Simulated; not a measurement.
**CH4GeO···H2: density, localisation and related maps**

```xyz
9

Ge   -0.8010   -0.6674    1.0611
H    -2.4091   -0.6763   -1.1073
O     0.6549   -0.4584    0.0479
C     1.3925    0.7388    0.0896
H    -2.5740    0.0101   -0.8487
H    -1.0723   -2.1335    0.4811
H     0.9966    1.4542    0.8236
H     1.3797    1.2142   -0.8963
H     2.4325    0.5183    0.3491
```

The product side of a reaction path; geometry: PBE0-D4/def2-TZVP.

All numbers below come from RKS PBE0-D4/def2-TZVPP.

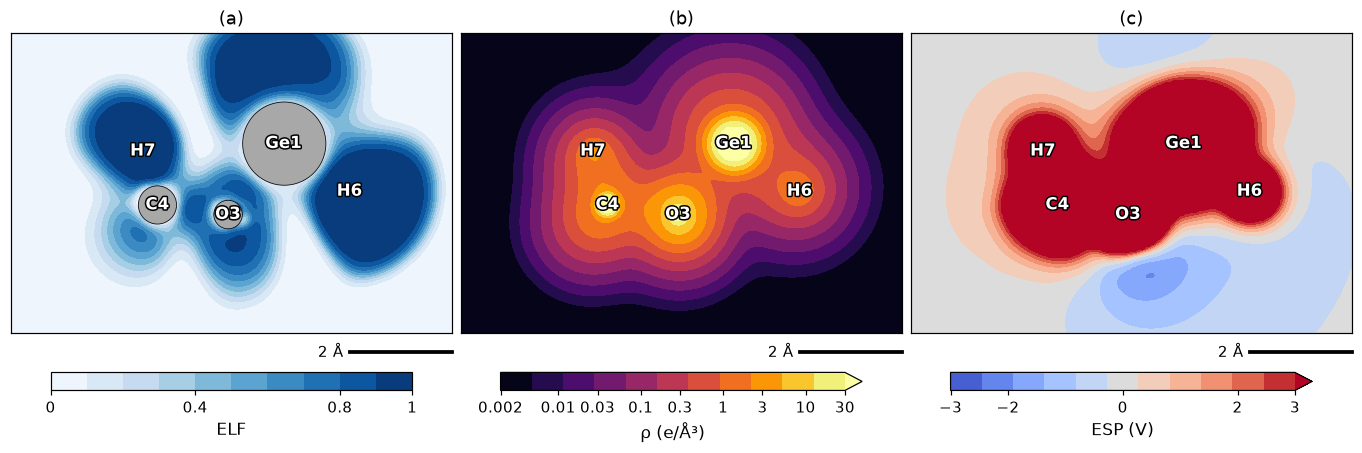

Figure 1. (a) ELF; (b) total electron density; (c) molecular electrostatic potential on the plane of atoms Ge1, O3 and C4. Grey discs cover the atomic cores in the ELF map.

### Interpret the plot.

- The section cuts through Ge, O, C and H sites.
- C–O (1.41 Å): ρ at the midpoint is about 2.1 e/Å³, with its minimum of 1.8 e/Å³ about 0.5 Å from C; the ELF peaks at about 0.85 between the atoms (a shared but strongly polarised pair).
- Ge–O (1.79 Å): the density is about 0.95 e/Å³ at the midpoint; the ELF peaks at about 0.85 in the valence shell of O, 0.6 Å from its nucleus, and is about 0.30 at the midpoint.
- C–H (1.10 Å): ρ is about 2 e/Å³ halfway; the ELF climbs to about 1 towards the hydrogen, as it does in any bond to H; a covalent bond by its length.
- Ge–H (1.60 Å): the density is about 0.93 e/Å³ at the midpoint; the ELF climbs to about 1 towards the hydrogen.
- The ELF also peaks beside O3, away from the bonds: lone-pair regions.
- Outside the dense part of the complex the potential is most negative (−1.9 V) near O3.

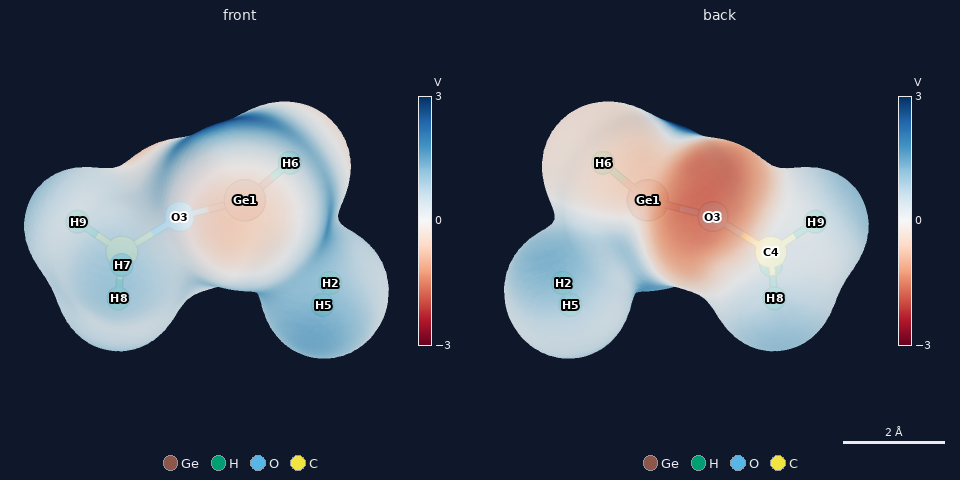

Figure 2. The molecular electrostatic potential painted on the density surface at 0.004 e/bohr³, seen from the front and from behind; red is negative and blue positive.

### Describe the electrostatic potential map.

The most negative region (about −1.7 V) lies over O3, the most positive (about +2.8 V) over Ge1. O3 is a likely acceptor of a hydrogen bond.

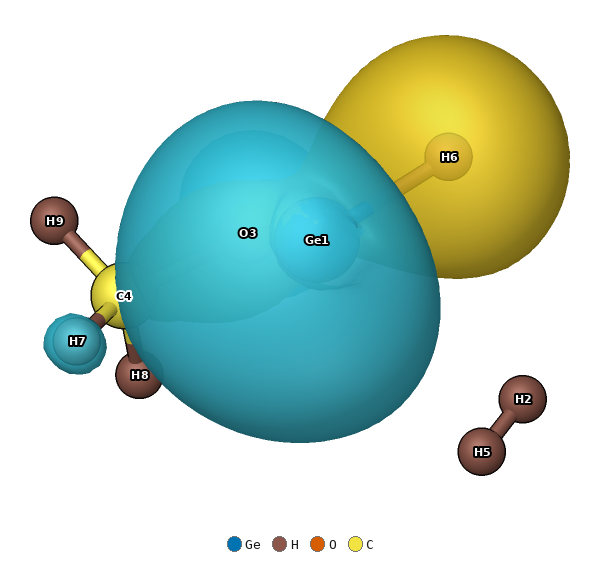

Figure 3. One frontier orbital at ±0.08 Å⁻³ᐟ² (yellow and cyan are the two phases), seen at a tilt.

### Which orbital is it: HOMO or LUMO?

The HOMO, at −6.63 eV. It lies mainly on Ge1 (about 65 %), H6 (about 20 %) and O3 (about 15 %).

Time and hardware: the PBE0-D4/def2-TZVPP run behind this (9 atoms in its input) took 1.8 s (wall time) on 4 threads of Arm Neoverse V1. The command was `dft run in.yaml --threads 4 --pin off --events-out ev --progress --plain --max-ram 9574MiB`. The host was shared, and the program was a development build.
